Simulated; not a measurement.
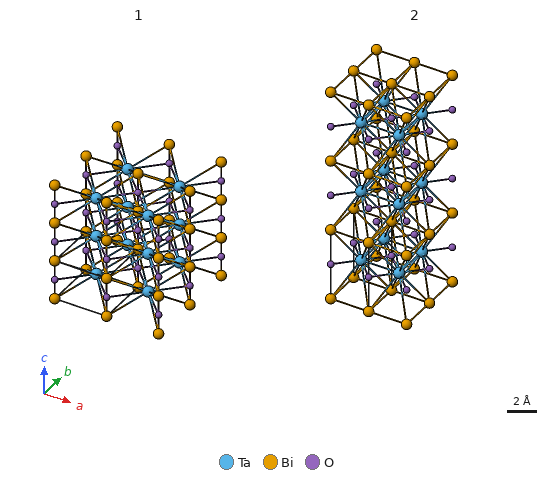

Two geometries of a crystal of TaBiO (a generated structure, set up in P4/mmm) (coarse preliminary run), drawn at one scale. One is the start of a relaxation, the other its converged end. The picture is a ball-and-stick view of the cell of the calculation, repeated 2 × 2 × 3 with one cell outlined, seen from a free direction.

Method: DFT PBE, scalar-relativistic, plane waves, PAW. (plane-wave cutoff 420 eV; k-point mesh 4 × 4 × 6; occupations gaussian; smearing width 0.1 eV; collinear spin; cell and atoms relaxed; force threshold 0.04 eV/Å; at most 70 steps)

Which one is relaxed?

Structure 2 is the relaxed one. After 22 accepted moves (26 points after the start) the energy has fallen by 5607 meV per atom. All forces vanish by symmetry, so only the cell relaxes. Pressure: 89.01 GPa at the start and 0.09 GPa at the end. The line search rejected the trial step at point 23 of the run. At 3 points the geometry stayed and the basis and grid were re-selected for the new cell (energy shift of 339 meV per atom at most each time). No atom moves by more than 0.005 Å relative to the cell. The drawn cell changes as follows: a = b 4.203 → 3.070 Å (−27.0 %), c 3.167 → 5.760 Å (+81.9 %); the volume changes by −3.0 %. Some distances before and after: Ta–Ta 3.167 → 5.760 Å, Bi–O 1.584 → 2.880 Å, Ta–Ta 4.203 → 3.070 Å, Bi–Bi 4.203 → 3.070 Å. Bonds break, among them: Bi–O (1.58 → 2.88 Å). The space group stays P4/mmm (No. 123). The program noted that the starting moments weren't kept. The run may lie on a higher electronic state than the lowest, so the end point isn't shown to be the ground-state structure.

Limits of the set-up: the k-point mesh is coarse for a cell with partly filled bands.

Time and hardware: the PBE cell relaxation behind this (3 atoms in its input) took 3.1 min of wall time on one thread of Arm Neoverse V1, with a peak memory of 0.44 GiB. The command was `dft run input.yaml --threads 1 --pin off --max-ram 2560MiB --backend cpu --events-out ev --progress --plain --runs-dir out`. The host was shared with other jobs. The program was a development build.
